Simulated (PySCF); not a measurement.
```xyz
10

C    -1.3746   -0.0769   -0.0558
C     0.0755    0.0957   -0.0064
C     1.3199   -0.4551    0.0402
C     1.2052    0.9252    0.0279
O     1.6526    2.0873    0.0366
H    -1.6608   -1.1356   -0.0573
H    -1.7678    0.4205   -0.9569
H    -1.8295    0.4349    0.8073
H     1.9160   -1.3702    0.0664
Au    3.6497    2.6257    0.1032
```

Geometry: PBE0-D3(BJ)/def2-SVP; core potentials replace the inner electrons of Au.

Theory: PySCF, DFT single point, gas phase, functional wB97X.

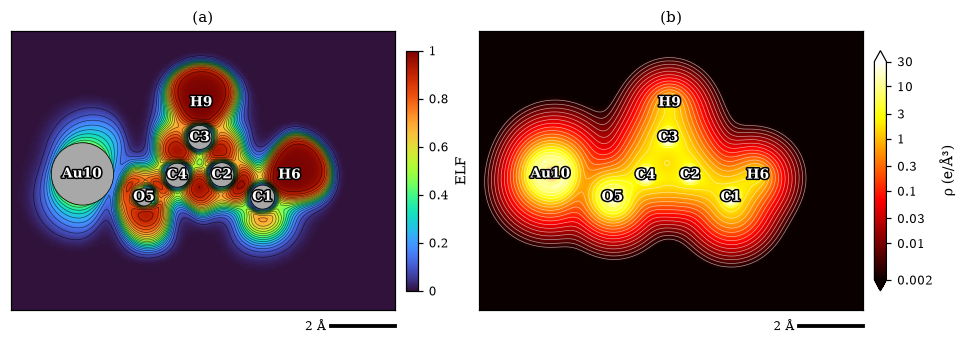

C4H4AuO (charge +1). (a) electron localisation function; (b) electron density on the plane of atoms C1, C2 and C3. Grey discs cover the atomic cores in the ELF map.

Describe what can be read from this map.

The plane passes through C, O, H and Au nuclei. C–O (1.25 Å): ρ is about 3 e/Å³ halfway; the ELF peaks at about 0.85 between the atoms, as expected for a short, strongly polar bond. C–C (1.36 Å): the density is about 2.1 e/Å³ at the midpoint; the ELF peaks at about 0.85 between the atoms; a covalent bond. Au–O (2.07 Å): ρ at the midpoint is about 0.76 e/Å³; the ELF peaks at about 0.85 in the valence shell of O, 0.6 Å from its nucleus, and drops to about 0.15 between the two atoms. C–H (1.09 Å): the density is about 2.1 e/Å³ at the midpoint; the ELF climbs to about 1 towards the hydrogen, as it does in any bond to H (an ordinary covalent bond to hydrogen). C–C (1.40 Å): ρ is about 2 e/Å³ halfway; the ELF peaks at about 0.80 between the atoms, as expected for localised, covalent bonding.

Time and hardware: the PySCF run behind this (10 atoms in its input) took 17 s of wall time on one thread of Arm Neoverse V2, with a peak memory of 0.81 GiB. The host was shared with other jobs, which can slow a run.
